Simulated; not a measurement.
# WS2 (bilayer, stacking AB' type, one sheet): optical response by level, part 2 of 4

Aim: the dielectric function of WS2 (bilayer, stacking AB' type, one sheet) in the independent-particle picture, and how it depends on the functional and on the gap. Plan: HSE06 for the gap; optics with PBE on 9×9×1; optics with r2SCAN on 9×9×1; optics with PBE and scissors to the HSE06 gap on 9×9×1; optics with PBE with spin-orbit coupling on 6×6×1.

Plane waves, PAW; no local fields, no excitons; one sheet in a cell with vacuum, so ε is a mean over the cell's height; no spin polarisation; no spin-orbit coupling unless a run is so named.

### 3 Optics, PBE

File input.yaml:

```yaml
crystal:
  lattice:
    - [3.1688527592, 0.0, 0.0]
    - [-1.5844263796, 2.7443069903, 0.0]
    - [0.0, 0.0, 43.9001414432]
  atoms:
    - { symbol: W, position: [0.3333333333, 0.6666666667, 0.2411940825] }
    - { symbol: S, position: [0.6666666667, 0.3333333333, 0.2767946424] }
    - { symbol: S, position: [0.6666666667, 0.3333333333, 0.2055949194] }
    - { symbol: W, position: [0.0, 0.0, 0.3966170743] }
    - { symbol: S, position: [0.6666666667, 0.3333333333, 0.4322162374] }
    - { symbol: S, position: [0.6666666667, 0.3333333333, 0.3610165144] }
  periodic: [true, true, false]
kpoints:
  mp_grid: { grid: [9, 9, 1] }
hamiltonian:
  xc: pbe
scf:
  occupations: { method: fixed }
output:
  optics:
    e_range: [0, 13]
    de: 0.05
    sigma: 0.1
    bands: { spectra_wanted_up_to: 13 }
```

On the command line:

```sh
$ dft run input.yaml --threads 4 --pin off --max-ram 5529MiB --backend cpu --events-out ev --progress --plain --runs-dir out
```

Output:

```text
Warning: RAYON_NUM_THREADS=4 ignored (pool sized by the plan → 4); use --threads N
Engine: dft, aarch64-unknown-linux-gnu
Pseudopotentials: kind: paw
Pseudopotential: W, paw, valence charge 14, recommended cutoff 420 eV (normal), W.paw
Pseudopotential: S, paw, valence charge 6, recommended cutoff 420 eV (normal), S.paw
Functional definition: PBE
  parameter kappa = 0.804
  parameter beta = 0.06672455060314922
  exchange = pbe_x(kappa = kappa, mu = beta*pi^2/3)
  correlation = pbe_c(beta = beta)
Crystal: 6 atoms, lattice volume = 381.769 Å³
Basis set: ecut = 420 eV, 7407 PW (Γ)
Bands: 32, of which v1, the nominal top of the filled ones, is band 26 counted from 1 (25 counted from 0)
Symmetry: 12 space group operations
Space group: P-3m1 (ITA 164), of the structure as read, at distance tolerance 7.3e-5 Å
k-points: 12 of 81
Non-local potential: W, projectors of the file, l = 0: 3, l = 1: 2, l = 2: 2, l = 3: 1
Non-local potential: S, projectors of the file, l = 0: 2, l = 1: 2, l = 2: 2
PAW form: soft (Blöchl's): semilocal exchange-correlation on the pseudo side does not see the compensation charge
PAW one-centre angular grid: W, 590 points (default); XC on 64 Gauss nodes
PAW one-centre angular grid: S, 110 points (default); XC on 64 Gauss nodes
Initial density: superposition of atomic densities (neutral atoms: chi_scale 0, normalization atom), corrected by the library's trained network
Initial wavefunctions: pseudopotential atomic-orbital guess
Functional: x = pbe(κ = 0.804, μ = 0.2195149727645171), c = pbe(β = 0.06672455060314922)
SCF iter   1: F=—  HF=-24382.830596 eV  |F-HF|=—  |Δ(HF+E_count)|=         —  Δρ=3.11e-3  dr2=5.86e-2  ethr=1.77e-3  ⟨swp⟩=7.6  Hψ=2290  notcnv=0  defer=42
preconditioner: auto → Resta (q_TF=auto, 1.957 Å⁻¹)  ε∞=2.8  [insulator: Δε(μ)=1.588 eV  Ē_g=8.386 eV  n_scr=26 (ndim 8)  ℏωp=11.4 eV  f_vac=0.689  ε∞_Penn≈2.8  vacuum switching on, ρ_ref=5.1e-3 e/Å³]
SCF iter   2: F=—  HF=-24382.837040 eV  |F-HF|=—  |Δ(HF+E_count)|=   6.44e-3  Δρ=1.96e-3  dr2=2.82e-2  ethr=1.13e-4  ⟨swp⟩=4.4  Hψ=954  notcnv=0  defer=48
SCF iter   3: F=—  HF=-24382.835509 eV  |F-HF|=—  |Δ(HF+E_count)|=   1.53e-3  Δρ=1.13e-3  dr2=2.28e-3  ethr=5.43e-5  ⟨swp⟩=3.3  Hψ=627  notcnv=0  defer=48
SCF iter   4: F=—  HF=-24382.839165 eV  |F-HF|=—  |Δ(HF+E_count)|=   3.66e-3  Δρ=4.70e-4  dr2=3.29e-3  ethr=4.38e-6  ⟨swp⟩=3.8  Hψ=975  notcnv=0  defer=48
SCF iter   5: F=—  HF=-24382.839068 eV  |F-HF|=—  |Δ(HF+E_count)|=   9.73e-5  Δρ=1.08e-4  dr2=5.68e-5  ethr=4.38e-6  ⟨swp⟩=2.2  Hψ=509  notcnv=0  defer=48
SCF iter   6: F=—  HF=-24382.839088 eV  |F-HF|=—  |Δ(HF+E_count)|=   1.94e-5  Δρ=4.92e-5  dr2=1.31e-5  ethr=1.09e-7  ⟨swp⟩=3.1  Hψ=859  notcnv=0  defer=48
SCF iter   7: F=—  HF=-24382.839085 eV  |F-HF|=—  |Δ(HF+E_count)|=   2.51e-6  Δρ=2.07e-5  dr2=2.28e-6  ethr=2.51e-8  ⟨swp⟩=3.2  Hψ=740  notcnv=0  defer=48
SCF iter   8: F=—  HF=-24382.838875 eV  |F-HF|=—  |Δ(HF+E_count)|=   2.10e-4  Δρ=4.88e-6  dr2=1.35e-7  ethr=4.39e-9  ⟨swp⟩=2.8  Hψ=770  notcnv=0  defer=48
SCF iter   9: F=—  HF=-24382.838875 eV  |F-HF|=—  |Δ(HF+E_count)|=   4.59e-8  Δρ=1.67e-6  dr2=1.50e-8  ethr=2.59e-10  ⟨swp⟩=3.9  Hψ=910  notcnv=0  defer=48
SCF iter  10: F=—  HF=-24382.838875 eV  |F-HF|=—  |Δ(HF+E_count)|=   4.40e-9  Δρ=2.46e-7  dr2=5.22e-10  ethr=2.89e-11  ⟨swp⟩=3.4  Hψ=886  notcnv=0  defer=48
SCF iter  11: F=—  HF=-24382.838875 eV  |F-HF|=—  |Δ(HF+E_count)|=  4.73e-11  Δρ=8.00e-8  dr2=7.57e-11  ethr=1.00e-12  ⟨swp⟩=3.2  Hψ=872  notcnv=0  defer=48
SCF iter  12: F=—  HF=-24382.838875 eV  |F-HF|=—  |Δ(HF+E_count)|=  7.28e-12  Δρ=3.78e-8  dr2=1.73e-11  ethr=1.00e-12  ⟨swp⟩=1.7  Hψ=446  notcnv=0  defer=48
SCF iter  13: F=-24382.838875 eV  HF=-24382.838875 eV  |F-HF|=2.55e-11  |Δ(HF+E_count)|=  5.09e-11  Δρ=1.68e-8  dr2=2.60e-12  ethr=1.00e-12  ⟨swp⟩=16.8  Hψ=2008  notcnv=0
SCF 1 converged in 13 iterations: F = -24382.838875 eV  dr2 = 2.60e-12
NSCF: frozen V_eff on 12 k-points
Optics k sum: 0 of 12 k-points
[...]
NSCF: frozen V_eff on 1 k-points
NSCF: frozen V_eff on 1 k-points
NSCF: frozen V_eff on 1 k-points
NSCF: frozen V_eff on 1 k-points
output.optics: what the bands over the 87 summed would add to eps1, eps2 and the energy-loss function is held between a lower and an upper bound (7 Lanczos steps). eps1, eps2 and their loss function (loss_summed_bands) are given on every row as the summed bands alone make them. Along an axis, on a row where the two bounds hold the loss function to about 1 % of the greater of itself and 0.5 % of |1/eps|, its cell (loss_completed) is given, with the completed eps1 and eps2 that it is formed of (a cell that is left empty reads nan in the table and null in the record). The two bounds hold it so along every axis on all 261 rows up to 13.000 eV. The run works to bound the rows up to 13.000 eV and no higher ones: a peak of the loss function over that energy may be left empty with no warning. To have the run work for it, set output.optics.bands.spectra_wanted_up_to to a higher energy. perfect_screening_sum, loss_f_sum_n_eff and, beside carriers, perfect_screening_limit are those of loss_summed_bands: over the bounded function the two sums would run over rows that are not all bounded, and lack what the bands left out lay past the top of the energy grid. Bounded is said of the bands left out alone, which are those that the basis at basis.ecutwfc holds: it says nothing of that cutoff, of the k-point mesh, of what the sum inside its cells errs by (eps2_relative_error), of the factors of all_electron_strengths, nor of how far the SCF is converged. The bands left out are taken at the k-points, and what their mean over the points' cells stands off that by is in neither bound: the run's estimate of it, which the test of a row counts in, is 0.04 % of |eps| at the most among the values given; where the mean stood off by over 0.5 % the points' spread read 0.1 to 3 times that
SCF converged after 13 iterations
Free energy (F): -24382.838875 eV
Harris-Foulkes:  -24382.838875 eV  (|F-HF|=2.55e-11)
Internal energy: -24382.838875 eV  (E = F + TS)
E sigma→0 (E₀):  -24382.838875 eV
Fermi energy:    -5.508881 eV
--- Per-component energies (eV) ---
  E_band       = -1245.803323
  E_kinetic    = 1333.344299
  E_local      = -195838.209533  (includes V_loc(G=0)·N_el)
  E_nonlocal   = 114.672652
  E_hartree    = 97122.455601
  E_xc         = -924.517870
  E_vxc        = -830.286305  (∫ρ·V_xc dr)
  E_paw        = -19526.312868  (= ΣΔE_a)
  E_vpaw       = -270.235254  (= ΣTr[D̂ρ^β])
  E_aug_tail   = -0.000121  (compensation charges beyond the density's cutoff)
  E_ewald      = 93335.728965
  E_smearing   = -0.000000  (= −TS)
  E_closure    = -0.000000  (closes the sum)
  Σ components = -24382.838875   (vs F -24382.838875, Δ=0.00e0)
--- Band table (eV; the first three rows and the last of 12) ---
  k-point 0: bands = ["-79.6376", "-79.6376", "-43.9309", "-43.9309", "-43.7646", "-43.7646", "-43.7646", "-43.7646", "-20.5675", "-20.5369", "-18.9078", "-18.8452", "-12.2310", "-12.0177", "-8.6040", "-8.6040", "-8.6008", "-8.6008", "-8.1458", "-7.5513", "-7.3497", "-7.3497", "-7.3431", "-7.3431", "-5.9257", "-5.5089", "-2.8018", "-2.8018", "-2.7805", "-2.7805", "-2.6347", "-2.6347"]
  k-point 1: bands = ["-79.6355", "-79.6355", "-43.9233", "-43.9233", "-43.8066", "-43.8066", "-43.7743", "-43.7743", "-20.3624", "-20.3315", "-18.8325", "-18.7726", "-11.9907", "-11.7757", "-9.1098", "-9.1039", "-8.6276", "-8.4038", "-8.3997", "-8.3311", "-7.6580", "-7.6507", "-7.2228", "-6.9454", "-6.0018", "-5.6860", "-3.1408", "-2.9880", "-2.9352", "-2.8456", "-2.8131", "-2.7784"]
  k-point 2: bands = ["-79.6302", "-79.6302", "-43.9115", "-43.9115", "-43.9040", "-43.9040", "-43.7989", "-43.7989", "-19.8036", "-19.7720", "-18.6286", "-18.5762", "-11.4355", "-11.2378", "-10.0789", "-10.0521", "-9.4570", "-9.3076", "-8.2767", "-8.2684", "-7.8926", "-7.8852", "-7.4358", "-7.1082", "-6.4589", "-6.3343", "-3.5516", "-3.2282", "-3.1000", "-3.0673", "-2.7075", "-2.5457"]
  k-point 11: bands = ["-79.6174", "-79.6174", "-44.0264", "-44.0264", "-43.9911", "-43.9911", "-43.8573", "-43.8573", "-18.0833", "-18.0528", "-17.9765", "-17.9462", "-11.5474", "-11.5474", "-11.1154", "-11.1154", "-10.2450", "-10.2450", "-9.7383", "-9.5325", "-8.9796", "-8.9796", "-8.2373", "-7.9420", "-5.7203", "-5.7203", "-3.8662", "-3.8662", "-2.3635", "-2.3635", "-1.7390", "-1.4900"]
```

Run time: 83 s. Hardware: 4 threads of Arm Neoverse N1, shared host; peak memory 1.3 GiB.

From the head of optics.tsv:

```
# eps_inf(xx yy zz) = 4.745934 4.745934 3.008827
# eps_inf_bands = all
# eps_inf_summed_bands(xx yy zz) = 4.729255 4.729255 2.993330
# eps_inf_completed(xx yy zz) = 4.745934 4.745934 3.008827
# eps2_relative_error = 0.0006
# eps_inf_relative_error = 0.0039
# f_sum_n_eff(xx yy zz) = 41.890463 41.890463 42.346969 of n_electrons = 52.000000
# n_bands = 87
# n_bands_set_by = photon_energy
# valid_up_to_ev = 18.288514
# least_direct_gap_ev = 1.854031e0 at k(fractional) = 0.333333 0.333333 0.000000, k_point = 11, channel = 0, bands = 25 26 (counted from 0)
```

The dielectric function from optics.tsv (yy equals xx), one row in 6 (narrow peaks fall between the rows):

```tsv
E (eV)	ε₂ xx	ε₂ zz	ε₁ xx	ε₁ zz
1.55	0.00	0.00	5.87	3.13
1.85	1.04	0.00	7.38	3.21
2.15	1.83	0.00	6.33	3.31
2.45	1.95	0.07	7.43	3.49
2.75	6.05	0.06	8.36	3.55
3.05	7.55	0.15	3.92	3.89
3.35	5.57	0.49	0.74	4.02
3.65	3.34	0.68	1.87	4.03
3.95	3.64	0.89	2.12	4.22
4.25	4.24	1.35	2.63	4.01
4.55	4.30	0.89	1.70	4.27
4.85	4.02	1.79	1.11	4.71
5.15	3.29	2.52	0.51	5.21
5.45	3.00	3.31	0.84	4.77
5.75	3.05	4.43	0.75	3.89
6.05	2.51	5.56	0.19	3.91
6.35	2.34	4.97	0.58	-0.42
6.65	2.83	3.21	0.72	-0.07
6.95	2.42	2.16	-0.14	0.28
7.25	1.90	1.58	0.12	0.69
7.55	2.19	1.42	-0.41	1.66
7.85	0.86	2.27	0.01	1.60
8.15	1.26	1.99	0.36	2.04
8.45	1.33	3.74	0.67	1.96
8.75	1.34	2.76	0.22	1.12
9.05	1.02	3.33	0.43	0.98
9.35	1.12	2.98	0.63	0.10
9.65	1.38	2.90	0.66	-0.32
9.95	1.32	2.26	0.34	-0.53
10.25	1.07	1.90	0.59	-0.59
10.55	1.16	1.63	0.53	-0.80
10.85	1.29	1.17	0.56	-0.43
11.15	1.20	1.01	0.33	-0.25
11.45	1.29	1.09	0.33	-0.05
11.75	1.05	1.01	0.24	-0.14
12.05	1.07	0.80	0.21	-0.04
12.35	0.94	0.95	0.13	-0.05
12.65	0.86	0.83	0.21	0.09
12.95	0.76	0.79	0.25	0.00
```

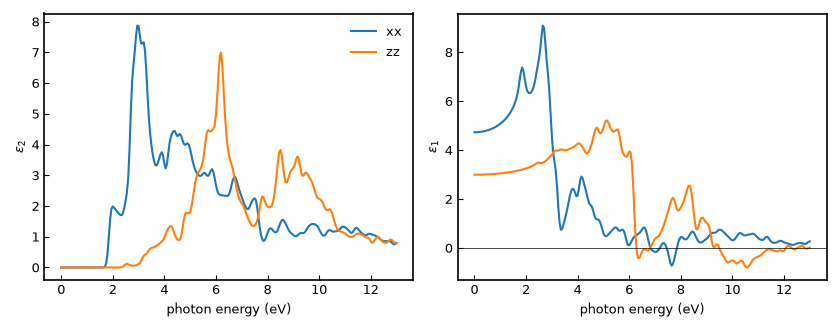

ε₂ and ε₁ against photon energy, from the bands summed.

Tallest peaks of ε₂ (mean of the periodic axes): 7.9 at 2.95 eV, 7.3 at 3.20 eV, 4.4 at 4.40 eV.

(Continued in part 3 of 4.)
